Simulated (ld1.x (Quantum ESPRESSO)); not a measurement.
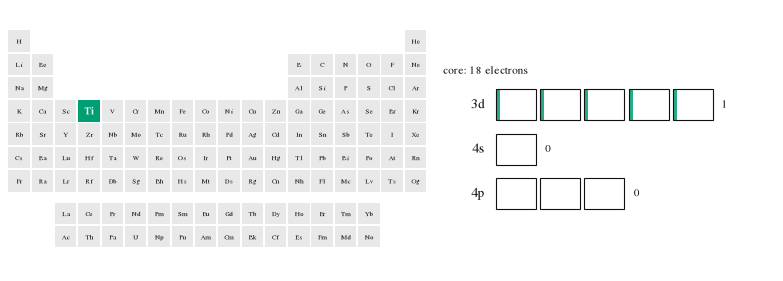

Left, the place of titanium in the periodic table; right, the valence shells of the reference configuration: a box for each of the 2l + 1 orbitals, shaded by the share of the shell that is filled, with the electron count at the right.

Run report: Ti, pseudopotential generation (part 1 of 2)

- system: titanium (Ti, Z = 22), core [Ar], reference valence 3d1 4s0 4p0 (an ion of charge +3), valence charge 4.
- method: ultrasoft potential, PBE, fully relativistic, made with ld1.x (Quantum ESPRESSO) 7.5

Input file:
```
 &input
   title='Ti', zed=22., rel=2, dft='PBE', iswitch=3,
   config='[Ar] 3d1 4s0 4p0 4f-2', rel_dist='average',
   nld=7, rlderiv=2.85, eminld=-5.0, emaxld=5.0, deld=0.02
 /
 &inputp
   pseudotype=3, tm=.true., lloc=3,
   nlcc=.false.,
   file_pseudopw='Ti.UPF', file_wfcaegen='ae.wfc', file_wfcncgen='nc.wfc', file_beta='beta', file_chi='chi', file_wfcusgen='us.wfc'
 /
7
4S  1  0   0.00   0.00  2.12  2.64  0.0
4S  1  0   0.00  -0.90  2.12  2.64  0.0
4P  2  1   0.00   0.00  2.24  2.60  0.0
4P  2  1   0.00   1.15  2.24  2.60  0.0
3D  3  2   1.00   0.00  1.24  1.56  0.0
3D  3  2   0.00  -2.00  1.24  1.56  0.0
4F  4  3  -2.00   0.25  1.92  1.92  0.0
 &test
   configts(1)='3d1 4s0 4p0'
 /
```

Input of the test run:
```
 &input
   title='Ti', zed=22., rel=2, dft='PBE', iswitch=2,
   config='[Ar] 3d1 4s0 4p0 4f-2', rel_dist='average'
 /
 &test
   file_pseudo='Ti.UPF', nconf=8,
   configts(1)='3d1 4s0 4p0',
   configts(2)='3d2 4s2 4p0',
   configts(3)='3d2 4s1 4p0',
   configts(4)='3d2 4s0 4p0',
   configts(5)='3d1 4s2 4p0',
   configts(6)='3d2 4s0 4p2',
   configts(7)='3d2.5 4s1.5 4p0',
   configts(8)='3d2 4s1 4p1'
 /
```

Run as:
```bash
ld1.x < Ti.in > Ti.out
```

Output:
```
     Program LD1 v.7.5
     --------------------------- All-electron run ----------------------------

     Ti
     dirac relativistic calculation

     atomic number is 22.00
     dft =PBE   lsd =0 sic =0 latt =0  beta=0.20 tr2=1.0E-14
     Exchange-correlation= PBE
                           (   1   4   3   4   0   0   0)
     mesh =1177 r(mesh) = 100.37945 a.u. xmin = -7.00 dx = 0.01250
     1 Ry =  13.60569312 eV, c = 137.03599908

     n l j   nl                  e(Ry)          e(Ha)          e(eV)
     Spin orbit split results
     1 0 0.5 1S 1( 2.00)      -360.2600      -180.1300     -4901.5872
     2 0 0.5 2S 1( 2.00)       -41.9542       -20.9771      -570.8154
     2 1 0.5 2P 1( 2.00)       -35.4227       -17.7114      -481.9510
     2 1 1.5 2P 1( 4.00)       -34.9986       -17.4993      -476.1804
     3 0 0.5 3S 1( 2.00)        -6.9847        -3.4924       -95.0321
     3 1 0.5 3P 1( 2.00)        -5.2460        -2.6230       -71.3752
     3 1 1.5 3P 1( 4.00)        -5.1952        -2.5976       -70.6841
     3 2 1.5 3D 1( 0.40)        -2.5525        -1.2763       -34.7291
     3 2 2.5 3D 1( 0.60)        -2.5479        -1.2739       -34.6659
     4 0 0.5 4S 1( 0.00)        -1.9435        -0.9718       -26.4427
     4 1 0.5 4P 1( 0.00)        -1.5408        -0.7704       -20.9639
     4 1 1.5 4P 1( 0.00)        -1.5332        -0.7666       -20.8607
     Averaged results
     1 0     1S 1( 2.00)      -360.2600      -180.1300     -4901.5872
     2 0     2S 1( 2.00)       -41.9542       -20.9771      -570.8154
     2 1     2P 1( 6.00)       -35.1400       -17.5700      -478.1040
     3 0     3S 1( 2.00)        -6.9847        -3.4924       -95.0321
     3 1     3P 1( 6.00)        -5.2121        -2.6061       -70.9145
     3 2     3D 1( 1.00)        -2.5498        -1.2749       -34.6912
     4 0     4S 1( 0.00)        -1.9435        -0.9718       -26.4427
     4 1     4P 1( 0.00)        -1.5358        -0.7679       -20.8951

     final scf error:  5.0E-15 reached in  22 iterations

     Etot =   -1703.630406 Ry,    -851.815203 Ha,  -23179.072493 eV

     Ekin =    1720.389785 Ry,     860.194893 Ha,   23407.095470 eV
     Encl =   -4006.626216 Ry,   -2003.313108 Ha,  -54512.926753 eV
     Eh   =     664.823743 Ry,     332.411871 Ha,    9045.387824 eV
     Exc  =     -82.217718 Ry,     -41.108859 Ha,   -1118.629034 eV

     normalization and overlap integrals

     s(1S/1S) =  1.000000  <r> =   0.0696  <r2> =    0.0065  r(max) =   0.0455
     s(2S/2S) =  1.000000  <r> =   0.3247  <r2> =    0.1248  r(max) =   0.2682
     s(2P/2P) =  1.000000  <r> =   0.2881  <r2> =    0.1025  r(max) =   0.2196
     s(2P/2P) =  1.000000  <r> =   0.2907  <r2> =    0.1043  r(max) =   0.2196
     s(3S/3S) =  1.000000  <r> =   0.9925  <r2> =    1.1325  r(max) =   0.8685
     s(3P/3P) =  1.000000  <r> =   1.0519  <r2> =    1.2948  r(max) =   0.8904
     s(3P/3P) =  1.000000  <r> =   1.0591  <r2> =    1.3125  r(max) =   0.8904
     s(3D/3D) =  1.000000  <r> =   1.2619  <r2> =    1.9700  r(max) =   0.9245
     s(3D/3D) =  1.000000  <r> =   1.2642  <r2> =    1.9771  r(max) =   0.9245
     s(4S/4S) =  1.000000  <r> =   2.6151  <r2> =    7.6866  r(max) =   2.3904
     s(4P/4P) =  1.000000  <r> =   2.9467  <r2> =    9.8019  r(max) =   2.6750
     s(4P/4P) =  1.000000  <r> =   2.9599  <r2> =    9.8894  r(max) =   2.7087

     ------------------------ End of All-electron run ------------------------

     --------------------- Generating US pseudopotential ---------------------

      Generating local pot.: lloc=3, j= 2.50, matching radius rcloc =   1.9200

      Generating local pot.: lloc=3, j= 3.50, matching radius rcloc =   1.9200

     Fully relativistic calculation: |psi|^2

     Wfc 4S LC norm =  0.99995136 SC norm =  0.00004598 missing  0.00000265

     Wfc 4P LC norm =  0.99995938 SC norm =  0.00004015 missing  0.00000048

     Wfc 4P LC norm =  0.99995961 SC norm =  0.00003542 missing  0.00000497

     Wfc 3D LC norm =  0.99987210 SC norm =  0.00012785 missing  0.00000004

     Wfc 3D LC norm =  0.99987251 SC norm =  0.00012707 missing  0.00000042

      Wfc   4S  rcut= 2.136  Using Troullier-Martins method
      Wfc-us  4S rcutus= 2.609  Estimated cut-off energy=     6.81 Ry

      Wfc   4S  rcut= 2.136  Using Troullier-Martins method
      Wfc-us  4S rcutus= 2.609  Estimated cut-off energy=     8.87 Ry

      Wfc   4P  rcut= 2.246  Using Troullier-Martins method
      Wfc-us  4P rcutus= 2.609  Estimated cut-off energy=    10.90 Ry

      Wfc   4P  rcut= 2.246  Using Troullier-Martins method
      Wfc-us  4P rcutus= 2.609  Estimated cut-off energy=    10.89 Ry

      Wfc   4P  rcut= 2.246  Using Troullier-Martins method
      Wfc-us  4P rcutus= 2.609  Estimated cut-off energy=    17.78 Ry

      Wfc   4P  rcut= 2.246  Using Troullier-Martins method
      Wfc-us  4P rcutus= 2.609  Estimated cut-off energy=    17.65 Ry

      Wfc   3D  rcut= 1.232  Using Troullier-Martins method
      Wfc-us  3D rcutus= 1.543  Estimated cut-off energy=    48.44 Ry

      Wfc   3D  rcut= 1.232  Using Troullier-Martins method
      Wfc-us  3D rcutus= 1.543  Estimated cut-off energy=    48.43 Ry

      Wfc   3D  rcut= 1.232  Using Troullier-Martins method
      Wfc-us  3D rcutus= 1.543  Estimated cut-off energy=    51.60 Ry

      Wfc   3D  rcut= 1.232  Using Troullier-Martins method
      Wfc-us  3D rcutus= 1.543  Estimated cut-off energy=    51.55 Ry

     ------------------- End of pseudopotential generation -------------------

     --------------------------- All-electron run ----------------------------

     Ti
     dirac relativistic calculation

     atomic number is 22.00
     dft =PBE   lsd =0 sic =0 latt =0  beta=0.20 tr2=1.0E-14
     Exchange-correlation= PBE
                           (   1   4   3   4   0   0   0)
     mesh =1177 r(mesh) = 100.37945 a.u. xmin = -7.00 dx = 0.01250
     1 Ry =  13.60569312 eV, c = 137.03599908

     n l j   nl                  e(Ry)          e(Ha)          e(eV)
     Spin orbit split results
     1 0 0.5 1S 1( 2.00)      -360.2600      -180.1300     -4901.5872
     2 0 0.5 2S 1( 2.00)       -41.9542       -20.9771      -570.8154
     2 1 0.5 2P 1( 2.00)       -35.4227       -17.7114      -481.9510
     2 1 1.5 2P 1( 4.00)       -34.9986       -17.4993      -476.1804
     3 0 0.5 3S 1( 2.00)        -6.9847        -3.4924       -95.0321
     3 1 0.5 3P 1( 2.00)        -5.2460        -2.6230       -71.3752
     3 1 1.5 3P 1( 4.00)        -5.1952        -2.5976       -70.6841
     3 2 1.5 3D 1( 0.40)        -2.5525        -1.2763       -34.7291
     3 2 2.5 3D 1( 0.60)        -2.5479        -1.2739       -34.6659
     4 0 0.5 4S 1( 0.00)        -1.9435        -0.9718       -26.4427
     4 1 0.5 4P 1( 0.00)        -1.5408        -0.7704       -20.9639
     4 1 1.5 4P 1( 0.00)        -1.5332        -0.7666       -20.8607
     Averaged results
     1 0     1S 1( 2.00)      -360.2600      -180.1300     -4901.5872
     2 0     2S 1( 2.00)       -41.9542       -20.9771      -570.8154
     2 1     2P 1( 6.00)       -35.1400       -17.5700      -478.1040
     3 0     3S 1( 2.00)        -6.9847        -3.4924       -95.0321
     3 1     3P 1( 6.00)        -5.2121        -2.6061       -70.9145
     3 2     3D 1( 1.00)        -2.5498        -1.2749       -34.6912
     4 0     4S 1( 0.00)        -1.9435        -0.9718       -26.4427
     4 1     4P 1( 0.00)        -1.5358        -0.7679       -20.8951

     final scf error:  5.0E-15 reached in  22 iterations

     Etot =   -1703.630406 Ry,    -851.815203 Ha,  -23179.072493 eV

     Ekin =    1720.389785 Ry,     860.194893 Ha,   23407.095470 eV
     Encl =   -4006.626216 Ry,   -2003.313108 Ha,  -54512.926753 eV
     Eh   =     664.823743 Ry,     332.411871 Ha,    9045.387824 eV
     Exc  =     -82.217718 Ry,     -41.108859 Ha,   -1118.629034 eV

     normalization and overlap integrals

     s(1S/1S) =  1.000000  <r> =   0.0696  <r2> =    0.0065  r(max) =   0.0455
     s(2S/2S) =  1.000000  <r> =   0.3247  <r2> =    0.1248  r(max) =   0.2682
     s(2P/2P) =  1.000000  <r> =   0.2881  <r2> =    0.1025  r(max) =   0.2196
     s(2P/2P) =  1.000000  <r> =   0.2907  <r2> =    0.1043  r(max) =   0.2196
     s(3S/3S) =  1.000000  <r> =   0.9925  <r2> =    1.1325  r(max) =   0.8685
     s(3P/3P) =  1.000000  <r> =   1.0519  <r2> =    1.2948  r(max) =   0.8904
     s(3P/3P) =  1.000000  <r> =   1.0591  <r2> =    1.3125  r(max) =   0.8904
     s(3D/3D) =  1.000000  <r> =   1.2619  <r2> =    1.9700  r(max) =   0.9245
     s(3D/3D) =  1.000000  <r> =   1.2642  <r2> =    1.9771  r(max) =   0.9245
     s(4S/4S) =  1.000000  <r> =   2.6151  <r2> =    7.6866  r(max) =   2.3904
     s(4P/4P) =  1.000000  <r> =   2.9467  <r2> =    9.8019  r(max) =   2.6750
     s(4P/4P) =  1.000000  <r> =   2.9599  <r2> =    9.8894  r(max) =   2.7087

     ------------------------ End of All-electron run ------------------------

     Computing logarithmic derivative in   2.86545
     Computing logarithmic derivative in   2.86545
     Computing the partial wave expansion
     R is outside the sphere for l=    0 j= 0.50
     R is outside the sphere for l=    0 j= 0.50
     R is outside the sphere for l=    1 j= 0.50
     R is outside the sphere for l=    1 j= 0.50
     R is outside the sphere for l=    1 j= 1.50
     R is outside the sphere for l=    1 j= 1.50
     R is outside the sphere for l=    2 j= 1.50
     R is outside the sphere for l=    2 j= 1.50
     R is outside the sphere for l=    2 j= 2.50
     R is outside the sphere for l=    2 j= 2.50
       no projector for channel:   3
       no projector for channel:   3

     ---------------------- Testing the pseudopotential ----------------------

     Ti
     dirac relativistic calculation

     atomic number is 22.00   valence charge is  4.00
     dft =PBE   lsd =0 sic =0 latt =0  beta=0.20 tr2=1.0E-14
     mesh =1177 r(mesh) = 100.37945 xmin = -7.00 dx = 0.01250

     n l  j  nl             e AE (Ry)       e PS (Ry)    De AE-PS (Ry)
     3 2 1.5 3D   1( 0.40)       -2.55254       -2.55254       -0.00000
     3 2 2.5 3D   1( 0.60)       -2.54790       -2.54790        0.00000
     1 0 0.5 4S   1( 0.00)       -1.94350       -1.94350        0.00000
     2 1 0.5 4P   1( 0.00)       -1.54082       -1.54082       -0.00000
     2 1 1.5 4P   1( 0.00)       -1.53324       -1.53324        0.00000

     eps = 4.3E-17  iter =  3

     Etot =   -1703.630406 Ry,    -851.815203 Ha,  -23179.072493 eV
     Etotps =    -3.099135 Ry,      -1.549568 Ha,     -42.165886 eV

     Ekin =       4.566635 Ry,       2.283317 Ha,      62.132230 eV
     Encl =      -9.583790 Ry,      -4.791895 Ha,    -130.394102 eV
     Ehrt =       0.722113 Ry,       0.361056 Ha,       9.824845 eV
     Ecxc =      -0.627856 Ry,      -0.313928 Ha,      -8.542416 eV
     Epseu=       1.823763 Ry,       0.911881 Ha,      24.813558 eV

     ---------------------- End of pseudopotential test ----------------------
```

Output of the test run (extracts):
```
     ---------------------- Testing the pseudopotential ----------------------

     Ti
     dirac relativistic calculation

     atomic number is 22.00   valence charge is  4.00
     dft =PBE   lsd =0 sic =0 latt =0  beta=0.20 tr2=1.0E-14
     mesh =1177 r(mesh) = 100.37945 xmin = -7.00 dx = 0.01250

     n l  j  nl             e AE (Ry)       e PS (Ry)    De AE-PS (Ry)
     3 2 1.5 3D   1( 0.40)       -2.55254       -2.55254       -0.00000
     3 2 2.5 3D   1( 0.60)       -2.54790       -2.54790        0.00000
     1 0 0.5 4S   1( 0.00)       -1.94350       -1.94350        0.00000
     2 1 0.5 4P   1( 0.00)       -1.54082       -1.54082       -0.00000
     2 1 1.5 4P   1( 0.00)       -1.53324       -1.53324        0.00000

     eps = 4.3E-17  iter =  3

     Etot =   -1703.630406 Ry,    -851.815203 Ha,  -23179.072493 eV
     Etotps =    -3.099135 Ry,      -1.549568 Ha,     -42.165886 eV

     Ekin =       4.566635 Ry,       2.283317 Ha,      62.132230 eV
     Encl =      -9.583790 Ry,      -4.791895 Ha,    -130.394102 eV
     Ehrt =       0.722113 Ry,       0.361056 Ha,       9.824845 eV
     Ecxc =      -0.627856 Ry,      -0.313928 Ha,      -8.542416 eV
     Epseu=       1.823763 Ry,       0.911881 Ha,      24.813558 eV

     ---------------------- End of pseudopotential test ----------------------

     ---------------------- Testing the pseudopotential ----------------------

     Ti
     dirac relativistic calculation

     atomic number is 22.00   valence charge is  4.00
     dft =PBE   lsd =0 sic =0 latt =0  beta=0.20 tr2=1.0E-14
     mesh =1177 r(mesh) = 100.37945 xmin = -7.00 dx = 0.01250

     n l  j  nl             e AE (Ry)       e PS (Ry)    De AE-PS (Ry)
     3 2 1.5 3D   1( 0.80)       -0.31512       -0.31756        0.00244
     3 2 2.5 3D   1( 1.20)       -0.31173       -0.31436        0.00264
     1 0 0.5 4S   1( 2.00)       -0.32827       -0.35768        0.02941  !
     2 1 0.5 4P   1( 0.00)       -0.10908       -0.11972        0.01064  !
     2 1 1.5 4P   1( 0.00)       -0.10711       -0.11729        0.01018  !

     eps = 7.4E-15  iter = 52

     Etot =   -1707.148548 Ry,    -853.574274 Ha,  -23226.939254 eV
     Etotps =    -6.707786 Ry,      -3.353893 Ha,     -91.264078 eV
     dEtot_ae =      -3.518142 Ry
     dEtot_ps =      -3.608651 Ry,   Delta E=       0.090509 Ry

     Ekin =       7.723333 Ry,       3.861666 Ha,     105.081293 eV
     Encl =     -21.600739 Ry,     -10.800369 Ha,    -293.893024 eV
     Ehrt =       5.939964 Ry,       2.969982 Ha,      80.817323 eV
     Ecxc =      -1.995117 Ry,      -0.997558 Ha,     -27.144947 eV
     Epseu=       3.224773 Ry,       1.612387 Ha,      43.875277 eV

     ---------------------- End of pseudopotential test ----------------------

     ---------------------- Testing the pseudopotential ----------------------

     Ti
     dirac relativistic calculation

     atomic number is 22.00   valence charge is  4.00
     dft =PBE   lsd =0 sic =0 latt =0  beta=0.20 tr2=1.0E-14
     mesh =1177 r(mesh) = 100.37945 xmin = -7.00 dx = 0.01250

     n l  j  nl             e AE (Ry)       e PS (Ry)    De AE-PS (Ry)
     3 2 1.5 3D   1( 0.80)       -0.83770       -0.85638        0.01868  !
     3 2 2.5 3D   1( 1.20)       -0.83413       -0.85298        0.01886  !
     1 0 0.5 4S   1( 1.00)       -0.76070       -0.80685        0.04616  !
     2 1 0.5 4P   1( 0.00)       -0.48772       -0.51821        0.03049  !
     2 1 1.5 4P   1( 0.00)       -0.48434       -0.51425        0.02991  !

     eps = 2.1E-15  iter = 24

     Etot =   -1706.608574 Ry,    -853.304287 Ha,  -23219.592534 eV
     Etotps =    -6.129010 Ry,      -3.064505 Ha,     -83.389425 eV
     dEtot_ae =      -2.978168 Ry
     dEtot_ps =      -3.029874 Ry,   Delta E=       0.051706 Ry

     Ekin =       7.948061 Ry,       3.974030 Ha,     108.138877 eV
     Encl =     -19.589744 Ry,      -9.794872 Ha,    -266.532047 eV
     Ehrt =       4.088889 Ry,       2.044445 Ha,      55.632171 eV
     Ecxc =      -1.657880 Ry,      -0.828940 Ha,     -22.556601 eV
     Epseu=       3.081664 Ry,       1.540832 Ha,      41.928175 eV

     ---------------------- End of pseudopotential test ----------------------

     ---------------------- Testing the pseudopotential ----------------------

     Ti
     dirac relativistic calculation

     atomic number is 22.00   valence charge is  4.00
     dft =PBE   lsd =0 sic =0 latt =0  beta=0.20 tr2=1.0E-14
     mesh =1177 r(mesh) = 100.37945 xmin = -7.00 dx = 0.01250

     n l  j  nl             e AE (Ry)       e PS (Ry)    De AE-PS (Ry)
     3 2 1.5 3D   1( 0.80)       -1.44879       -1.46366        0.01487  !
     3 2 2.5 3D   1( 1.20)       -1.44500       -1.46000        0.01499  !
     1 0 0.5 4S   1( 0.00)       -1.24179       -1.27029        0.02851  !
     2 1 0.5 4P   1( 0.00)       -0.91552       -0.93857        0.02304  !
     2 1 1.5 4P   1( 0.00)       -0.91052       -0.93320        0.02267  !

     eps = 3.1E-17  iter =  9

     Etot =   -1705.611030 Ry,    -852.805515 Ha,  -23206.020265 eV
     Etotps =    -5.089801 Ry,      -2.544900 Ha,     -69.250270 eV
     dEtot_ae =      -1.980625 Ry
     dEtot_ps =      -1.990666 Ry,   Delta E=       0.010041 Ry

     Ekin =       8.154308 Ry,       4.077154 Ha,     110.945013 eV
     Encl =     -17.241539 Ry,      -8.620770 Ha,    -234.583089 eV
     Ehrt =       2.546888 Ry,       1.273444 Ha,      34.652183 eV
     Ecxc =      -1.347574 Ry,      -0.673787 Ha,     -18.334678 eV
     Epseu=       2.798115 Ry,       1.399058 Ha,      38.070300 eV

     ---------------------- End of pseudopotential test ----------------------

     ---------------------- Testing the pseudopotential ----------------------

     Ti
     dirac relativistic calculation

     atomic number is 22.00   valence charge is  4.00
     dft =PBE   lsd =0 sic =0 latt =0  beta=0.20 tr2=1.0E-14
     mesh =1177 r(mesh) = 100.37945 xmin = -7.00 dx = 0.01250

     n l  j  nl             e AE (Ry)       e PS (Ry)    De AE-PS (Ry)
     3 2 1.5 3D   1( 0.40)       -1.16880       -1.17133        0.00253
     3 2 2.5 3D   1( 0.60)       -1.16456       -1.16724        0.00268
     1 0 0.5 4S   1( 2.00)       -0.87714       -0.92365        0.04651  !
     2 1 0.5 4P   1( 0.00)       -0.57087       -0.60038        0.02951  !
     2 1 1.5 4P   1( 0.00)       -0.56663       -0.59556        0.02893  !

     eps = 2.8E-15  iter = 17

     Etot =   -1706.432357 Ry,    -853.216178 Ha,  -23217.194982 eV
     Etotps =    -5.987229 Ry,      -2.993615 Ha,     -81.460403 eV
     dEtot_ae =      -2.801951 Ry
     dEtot_ps =      -2.888094 Ry,   Delta E=       0.086142 Ry

     Ekin =       4.814021 Ry,       2.407010 Ha,      65.498087 eV
     Encl =     -15.520535 Ry,      -7.760267 Ha,    -211.167635 eV
     Ehrt =       3.370348 Ry,       1.685174 Ha,      45.855927 eV
     Ecxc =      -1.385163 Ry,      -0.692582 Ha,     -18.846107 eV
     Epseu=       2.734100 Ry,       1.367050 Ha,      37.199325 eV

     ---------------------- End of pseudopotential test ----------------------

     ---------------------- Testing the pseudopotential ----------------------

     Ti
     dirac relativistic calculation

     atomic number is 22.00   valence charge is  4.00
     dft =PBE   lsd =0 sic =0 latt =0  beta=0.20 tr2=1.0E-14
     mesh =1177 r(mesh) = 100.37945 xmin = -7.00 dx = 0.01250

     n l  j  nl             e AE (Ry)       e PS (Ry)    De AE-PS (Ry)
     3 2 1.5 3D   1( 0.80)       -0.48696       -0.48421       -0.00275
     3 2 2.5 3D   1( 1.20)       -0.48339       -0.48081       -0.00259
     1 0 0.5 4S   1( 0.00)       -0.43036       -0.45519        0.02483  !
     2 1 0.5 4P   1( 0.67)       -0.19154       -0.20205        0.01051  !
     2 1 1.5 4P   1( 1.33)       -0.18911       -0.19919        0.01008  !

     eps = 9.2E-15  iter = 15

     Etot =   -1706.686444 Ry,    -853.343222 Ha,  -23220.652016 eV
     Etotps =    -6.211281 Ry,      -3.105641 Ha,     -84.508786 eV
     dEtot_ae =      -3.056039 Ry
     dEtot_ps =      -3.112146 Ry,   Delta E=       0.056107 Ry

     Ekin =       8.316037 Ry,       4.158018 Ha,     113.145447 eV
     Encl =     -20.987603 Ry,     -10.493802 Ha,    -285.550890 eV
     Ehrt =       5.383283 Ry,       2.691641 Ha,      73.243291 eV
     Ecxc =      -1.861383 Ry,      -0.930692 Ha,     -25.325407 eV
     Epseu=       2.938386 Ry,       1.469193 Ha,      39.978773 eV

     ---------------------- End of pseudopotential test ----------------------
```

(Continued in part 2.) Outcome of the run: generated, with a ghost state.

Time and hardware: the run behind this took 2 s on one thread (processor not recorded).
